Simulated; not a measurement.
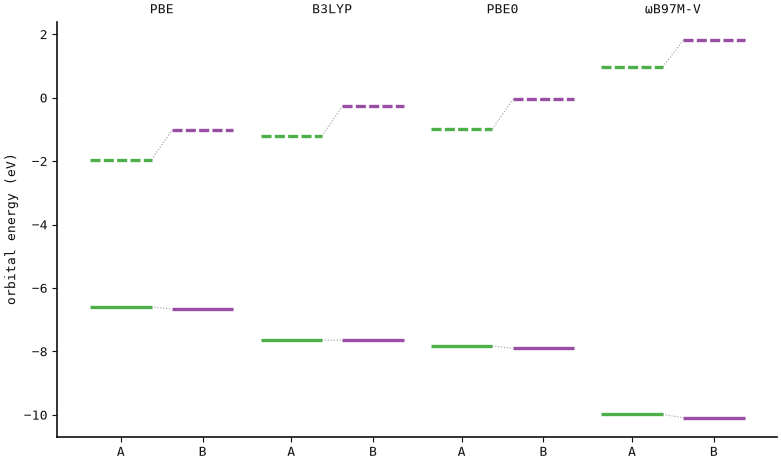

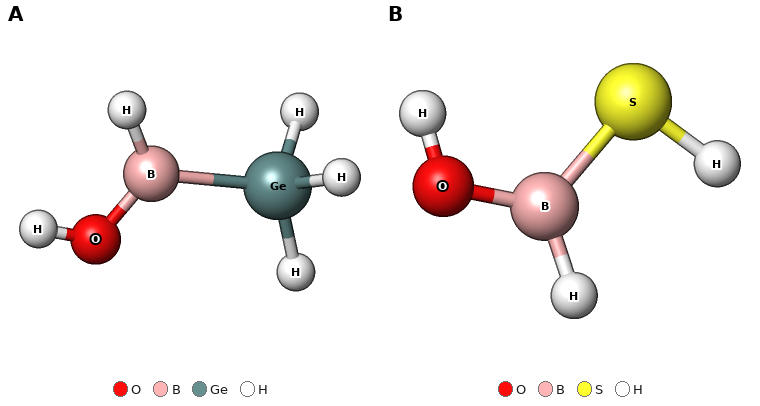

One change: A, BGeH₅O (SMILES O[BH][GeH3]), becomes B, BH₃SO (SMILES OBS). GeH₃ on B is replaced by SH. HOMO (solid) and LUMO (dashed) computed in def2-TZVPP at PBE0-D4/def2-TZVP geometries, both minima by their frequencies, gas phase. Empty levels above zero depend strongly on the basis.

**What does the change do to HOMO and LUMO?**

PBE: the HOMO falls by 0.07 eV, the LUMO rises by 0.93 eV, and the separation goes from 4.64 to 5.64 eV. B3LYP: the HOMO hardly moves, the LUMO rises by 0.93 eV, and the separation goes from 6.44 to 7.37 eV. PBE0: the HOMO falls by 0.08 eV, the LUMO rises by 0.93 eV, and the separation goes from 6.84 to 7.85 eV. ωB97M-V: the HOMO falls by 0.10 eV, the LUMO rises by 0.83 eV, and the separation goes from 10.97 to 11.90 eV.

**Do the functionals agree on the effect?**

They agree on the direction for both levels; the HOMO shift lies between −0.10 and 0.00 eV and the LUMO shift between 0.83 and 0.93 eV, while the separations themselves differ by up to 6.3 eV between functionals.
